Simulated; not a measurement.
**C7H8Cl3NSi2: density, localisation and related maps**

```
atom    x (Å)    y (Å)    z (Å)
  Si  -1.5753  -0.6021  -2.1053
  Cl   0.0390  -1.6122  -1.2767
  Cl  -3.2914  -1.6929  -1.6752
  Cl  -1.3284  -0.6078  -4.1706
  Si  -1.6820   1.5772  -1.2452
   H  -1.8261   1.4653   0.2343
   H  -2.8346   2.2925  -1.8472
   H  -0.3938   2.2509  -1.5751
   N  -4.7720   1.3534  -3.7313
   C  -5.2049   0.5094  -4.4007
   C  -5.7405  -0.5360  -5.2289
   C  -5.0551  -1.7602  -5.3469
   C  -5.5819  -2.7702  -6.1519
   C  -6.7838  -2.5699  -6.8391
   C  -7.4655  -1.3537  -6.7227
   C  -6.9502  -0.3355  -5.9210
   H  -4.1185  -1.9071  -4.8073
   H  -5.0500  -3.7201  -6.2431
   H  -7.1914  -3.3650  -7.4683
   H  -8.4042  -1.1974  -7.2594
   H  -7.4758   0.6165  -5.8245
```

At this geometry the atoms fall into two loosely joined parts.

These are results of DFT B3LYP, Gaussian basis def2-SVP, not measurements.

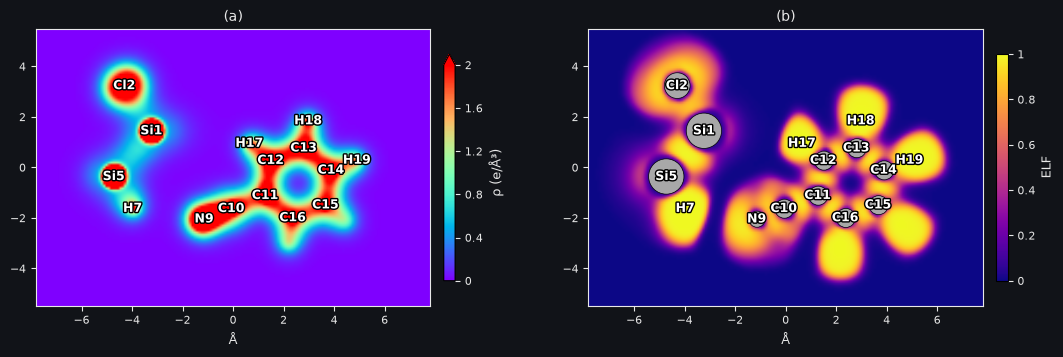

Figure 1. (a) total electron density; (b) ELF on the plane of atoms Cl2, Si1 and Si5. Grey discs cover the atomic cores in the ELF map.

> Interpret the plot.

The plane passes through Si, Cl, H, N and C nuclei.
C–N (1.16 Å): ρ is about 3.5 e/Å³ halfway; the ELF peaks at about 0.85 between the atoms: a short, multiple covalent bond.
C–C (1.39 Å): the density is about 2.1 e/Å³ at the midpoint; the ELF peaks at about 0.95 between the atoms; a covalent bond.
Si–Cl (2.08 Å): the density is about 0.84 e/Å³ at the midpoint; the ELF peaks at about 0.85 between the atoms: a polar covalent bond.
Si–Si (2.35 Å): ρ is about 0.66 e/Å³ halfway; the ELF peaks at about 1 between the atoms (a covalent bond).
C–H (1.09 Å): ρ is about 2 e/Å³ halfway; the ELF climbs to about 1 towards the hydrogen, as it does in any bond to H: an ordinary covalent bond to hydrogen.
The ELF also peaks beside N9 and Cl2, away from the bonds: lone-pair regions.

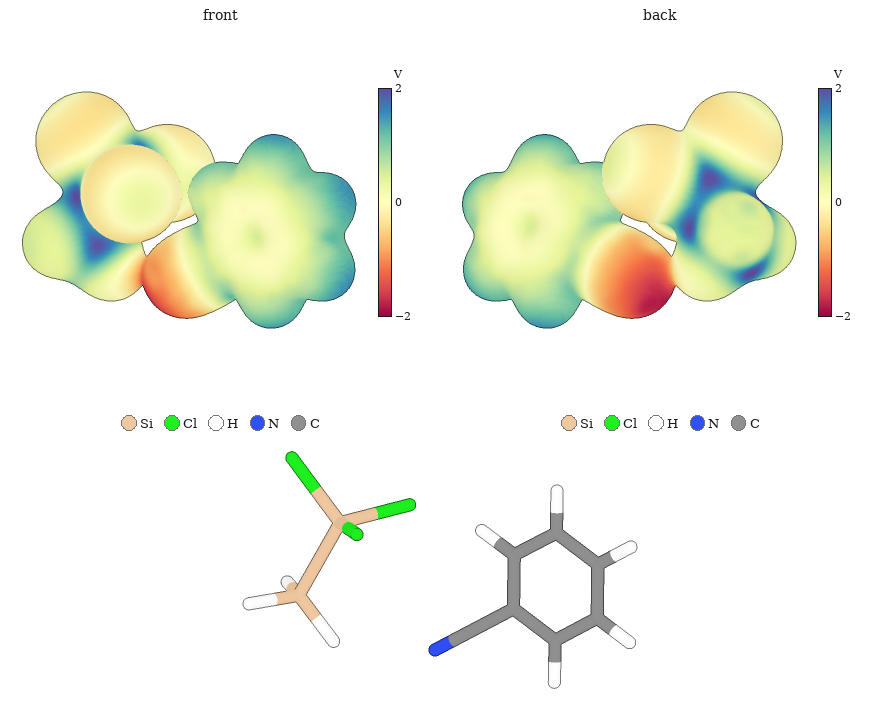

Figure 2. The electrostatic potential painted on the density surface at 0.004 e/bohr³, seen from the front and from behind; the colour scale runs from red (negative) to blue (positive). The bare structure is drawn below in the same view.

> Where is the surface potential most negative and most positive?

The most negative region (about −1.8 V) lies over N9, the most positive (about +1.9 V) over Si1 and Si5. Cl2 shows a σ-hole: about +0.3 V at the tip opposite its bond, against about −0.2 V on its flanks. N9 is a likely acceptor of a hydrogen bond.

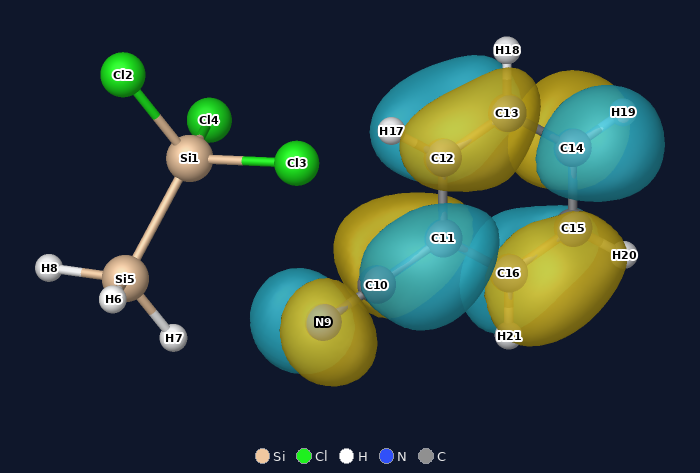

Figure 3. The LUMO at ±0.06 Å⁻³ᐟ² (yellow and cyan are the two phases), seen at a tilt.

> Describe this orbital and give its energy.

By Hirshfeld shares it lies mainly on C14 (about 20 %), C11 (about 15 %), N9 (about 15 %), C16 (about 10 %), C12 (about 10 %) and C10 (about 10 %). Its energy is −1.64 eV.

Time and hardware: a run of the B3LYP relaxation behind this (21 atoms in its input) took 7.1 min on 4 threads of Intel Xeon 6975P-C (Granite Rapids), with a peak memory of 1.2 GiB. The command was `dft run input.yaml --threads 4 --pin off --max-ram 10240MiB --backend cpu --events-out ev --progress --plain --runs-dir out`. The host was shared, so the time is rough. The program was a development build.
